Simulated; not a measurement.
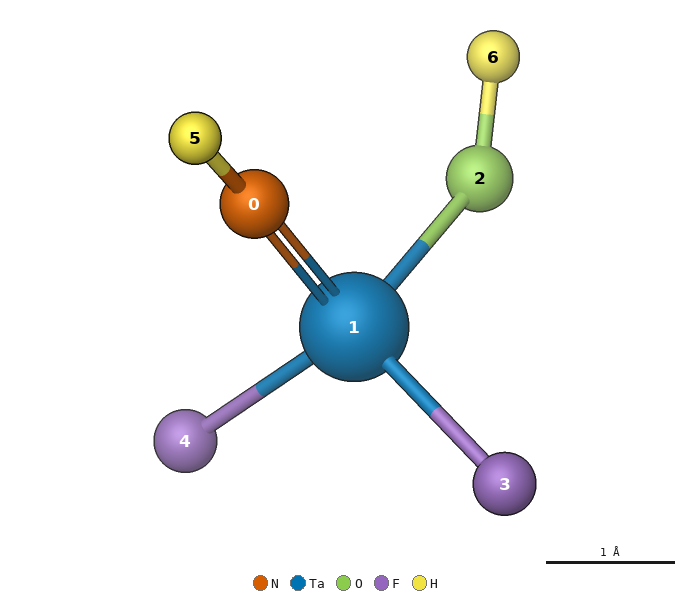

The structure as it stands in the input. Atoms are numbered from 0, in the order of the input.

Input:

```yaml
crystal:
  periodic: [false, false, false]
  atoms:
    - {symbol: N, position_ang: [-0.798624, 1.006377, 0.617637]}
    - {symbol: Ta, position_ang: [-0.071662, -0.127766, -0.512532]}
    - {symbol: O, position_ang: [1.289916, -1.087510, 0.388193]}
    - {symbol: F, position_ang: [-1.392527, -1.326980, -1.116087]}
    - {symbol: F, position_ang: [0.679544, 0.831093, -1.948979]}
    - {symbol: H, position_ang: [-1.240547, 1.667876, 1.232171]}
    - {symbol: H, position_ang: [1.595201, -1.031188, 1.293896]}
basis:
  gaussian: {orbitals: def2-SVP}
hamiltonian: {xc: {name: BLYP}}
md: {timestep: 1 fs, n_steps: 20, ensemble: nve, temperature: 1000, initial_velocities: maxwell_boltzmann, seed: 514}
```

Command:

```sh
dft run in.yaml --threads 4 --pin off --events-out ev --progress --plain --max-ram 10444MiB
```

Output (its end):

```
mean field -10552.51600293 eV, -387.7978103552 hartree, gradient 2.4e-5 eV, S^2 0.000000; 1 other end points of the search recorded, 0 dependent functions left out
the calculation of the forces begins
reference -10552.51638722 eV, -387.7978244777 hartree; 24, 24 occupied and 74, 74 virtual orbitals, 1031 factors
md step    20: t =    20.00 fs  T =   318.4 K  F+E_penalty+E_count = -10552.51600293 eV  E_kin = 0.205753 eV  conserved = -10552.31025004 eV  (32 SCF iters)
Total energy: -10552.51638722 eV, -387.7978244777 hartree
Atom 0 at    -0.750466     1.140194     0.677408 Å, force     1.624297    -2.091998    -1.913178 eV/Å
Atom 1 at    -0.085793    -0.127928    -0.504837 Å, force     1.275663     0.097158     1.659791 eV/Å
Atom 2 at     1.389087    -1.114097     0.372618 Å, force    -0.369792     0.169747     1.267379 eV/Å
Atom 3 at    -1.380882    -1.351501    -1.187994 Å, force    -0.014056     0.281195     0.198817 eV/Å
Atom 4 at     0.698670     0.806352    -1.964025 Å, force    -0.067099     0.109269    -0.008931 eV/Å
Atom 5 at    -1.683581     1.410818     0.874048 Å, force    -1.556322     0.875891     0.798055 eV/Å
Atom 6 at     1.751672    -1.254139     1.326247 Å, force    -0.892691     0.558738    -2.001933 eV/Å
Dipole moment:    -0.042084    -0.206171     0.352158 e Å
```

Self-consistency was reached.

Cost: the run behind this (7 atoms in its input) took 15 s of wall time on 4 threads of Intel Xeon Platinum 8488C. The host was shared with other jobs. The program was a development build.
